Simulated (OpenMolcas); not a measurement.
# CH2F2N (SMILES N[C](F)F) at ROCCSD/6-31G

Aim: the vertical electron affinity of CH2F2N at ROCCSD/6-31G, from 2 runs. 

The results are computed with OpenMolcas 26.06.

5 further runs of the same task are left out: 5 set aside as unsound or not needed.

### Step 1. Starting point

CH2F2N: 6 atoms, total charge 0, spin state doublet. SMILES: `N[C](F)F`. The shape is that of a GFN2-xTB optimisation. This is one conformer, not always the lowest.

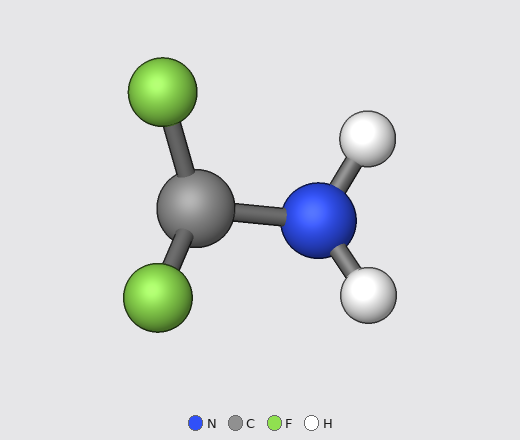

The structure, seen from a chosen angle (nitrogen blue, carbon grey, fluorine green, hydrogen white).

### Step 2. The energy at ROCCSD/6-31G

File job.inp:

```
&GATEWAY
  BasisSet
  N.6-31G....
  N1 -0.055670 0.765210 0.162270 angstrom
  End of Basis
  BasisSet
  C.6-31G....
  C2 -0.430060 -0.545930 -0.007710 angstrom
  End of Basis
  BasisSet
  F.6-31G....
  F3 0.159200 -1.443730 0.816100 angstrom
  F4 -0.384220 -1.004480 -1.276970 angstrom
  End of Basis
  BasisSet
  H.6-31G....
  H5 0.207890 1.269690 -0.673600 angstrom
  H6 0.502860 0.959250 0.979920 angstrom
  End of Basis

&SEWARD

&SCF
  UHF
  Spin
  2
  PrOrbitals
  1

&RASSCF
  FileOrb
  $Project.UnaOrb
  Spin
  2
  Nactel
  1 0 0
  Inactive
  16
  Ras2
  1
  OutOrbitals
  Canonical
  OrbListing
  NoCore

&MOTRA
  JobIph
  Frozen
  4

&CCSDT
  CCSD
  Iterations
  50
  Extrapolation
  5 4
```

Started as:

```bash
$ export MOLCAS_MEM=1860
$ pymolcas job.inp > job.log
```

The program printed, shortened:

```text
--- Start Module: gateway ---
[...]
--- Stop Module: gateway /rc=_RC_ALL_IS_WELL_ ---
[...]
      Basis functions           40
[...]
       Convergence after  13 Iterations
[...]
::    Total SCF energy                               -292.2087067733
[...]
      Total spin, S                                     0.5033250093
[...]
      Number of active orbitals                  1
[...]
      Spin quantum number                      0.5
[...]
      Active orbitals                            1
[...]
      Number of CSFs                             1
[...]
      Number of root(s) required                 1
[...]
      Convergence after  7 iterations
[...]
      printout of CI-coefficients larger than  0.05 for root  1
      energy=    -292.206357
      conf/sym  1     Coeff  Weight
             1  u   1.00000 1.00000
      Natural orbitals and occupation numbers for root  1
      sym 1:   1.000000
      ************************************************************************************************************************
      *                                                    Final results                                                     *
[...]
::    RASSCF root number  1 Total energy:   -292.20635704
[...]
      Total electronic charge=   33.000000
      Total            charge=   -0.000000
[...]
      Dipole Moment (debye):
      Origin of the operator (angstrom)=   -0.1439   -0.6075   -0.0949
                   X=  1.2963E+00               Y=  2.5968E+00               Z=  2.9240E-01           Total=  2.9170E+00
      Quadrupole Moment (debye*angstrom):
[...]
--- Start Module: motra ---
[...]
      *** WARNING: Default frozen orbitals is overwritten by user input.
      *** Default values:   4
[...]
--- Stop Module: motra /rc=_RC_ALL_IS_WELL_ ---
--- Start Module: ccsdt ---
[...]
      Convergence after                    18  Iterations
      Total energy (diff) :    -292.64070917       0.00000000
[...]
--- Stop Module: ccsdt /rc=_RC_ALL_IS_WELL_ ---
[...]
```

Wall time 5.4 s (1 thread of Arm Neoverse V2, shared host); peak memory 0.37 GiB.

### Step 3. The singlet anion

File job.inp:

```
* CH2F2N CCSD
>>> EXPORT MOLCAS_PRINT=2

&GATEWAY
 BASISSET
 N.6-31G....
 N1 -0.055670 0.765210 0.162270 angstrom
 End of Basis
 BASISSET
 C.6-31G....
 C2 -0.430060 -0.545930 -0.007710 angstrom
 End of Basis
 BASISSET
 F.6-31G....
 F3 0.159200 -1.443730 0.816100 angstrom
 F4 -0.384220 -1.004480 -1.276970 angstrom
 End of Basis
 BASISSET
 H.6-31G....
 H5 0.207890 1.269690 -0.673600 angstrom
 H6 0.502860 0.959250 0.979920 angstrom
 End of Basis

&SEWARD

&SCF
 CHARGE=-1
 PRORBITALS=1

&RASSCF
 FILEORB=$Project.ScfOrb
 SPIN=1
 NACTEL=0 0 0
 INACTIVE=17
 RAS2=0
 OUTORBITALS=Canonical
 ORBLISTING=NoCore

&MOTRA
 JOBIPH
 FROZEN=4

&CCSDT
 CCSD
 ITERATIONS=50
 EXTRAPOLATION=5 4
```

Started as:

```bash
$ export MOLCAS_MEM=1860
$ pymolcas job.inp > job.log
```

The program printed, shortened:

```text
--- Start Module: gateway ---
[...]
--- Stop Module: gateway /rc=_RC_ALL_IS_WELL_ ---
[...]
      Basis functions           40
[...]
       Convergence after  15 Iterations
[...]
::    Total SCF energy                               -292.0968058580
[...]
      Total spin, S                                     0.0000000000
[...]
      Number of active orbitals                  0
[...]
      Spin quantum number                      0.0
[...]
      Active orbitals                            0
[...]
      Number of CSFs                             1
[...]
      Number of root(s) required                 1
[...]
      Convergence after  4 iterations
[...]
      Natural orbitals and occupation numbers for root  1
      ************************************************************************************************************************
      *                                                    Final results                                                     *
      ************************************************************************************************************************
[...]
::    RASSCF root number  1 Total energy:   -292.09680586
[...]
      Total electronic charge=   34.000000
      Total            charge=   -1.000000
[...]
      Dipole Moment (debye):
      Origin of the operator (angstrom)=   -0.1439   -0.6075   -0.0949
                   X=  3.2556E+00               Y=  1.1510E+00               Z= -4.9340E-01           Total=  3.4881E+00
      Center of Charge (angstrom)
[...]
--- Start Module: motra ---
[...]
      *** WARNING: Default frozen orbitals is overwritten by user input.
      *** Default values:   4
[...]
--- Stop Module: motra /rc=_RC_ALL_IS_WELL_ ---
--- Start Module: ccsdt ---
[...]
      Convergence after                    17  Iterations
      Total energy (diff) :    -292.54038720      -0.00000004
[...]
--- Stop Module: ccsdt /rc=_RC_ALL_IS_WELL_ ---
[...]
```

Wall time 5.1 s (1 thread of Arm Neoverse V2, shared host); peak memory 0.37 GiB.

### Step 4. Outcome

At ROCCSD/6-31G, 4 core orbitals frozen:

| quantity | value |
| --- | --- |
| doublet CH2F2N: total energy | -292.64071 Eh |
| singlet anion: total energy | -292.54039 Eh |
| singlet anion: HOMO energy (Hartree–Fock orbitals) | 1.57 eV |
| singlet anion: LUMO energy (Hartree–Fock orbitals) | 11.71 eV |
| singlet anion: HOMO–LUMO gap (to an unbound level, set by the basis) | 10.14 eV |
| singlet anion: correlation energy (4 core orbitals frozen) | -443.6 mEh |
| vertical electron affinity (to the singlet anion) | -2.730 eV |

The anion lies 2.73 eV (263 kJ/mol) above the neutral: the electron isn't bound at this level, and such a value depends on the basis. Without diffuse functions anions come out too high. Mulliken charges (singlet anion) of the mean-field density run from -0.89 on N1 to +0.49 on C2; they depend strongly on the basis. The HOMO (singlet anion) lies at positive energy, 1.57 eV: the electron is unbound at this level or held by a compact basis; values depend on the basis.
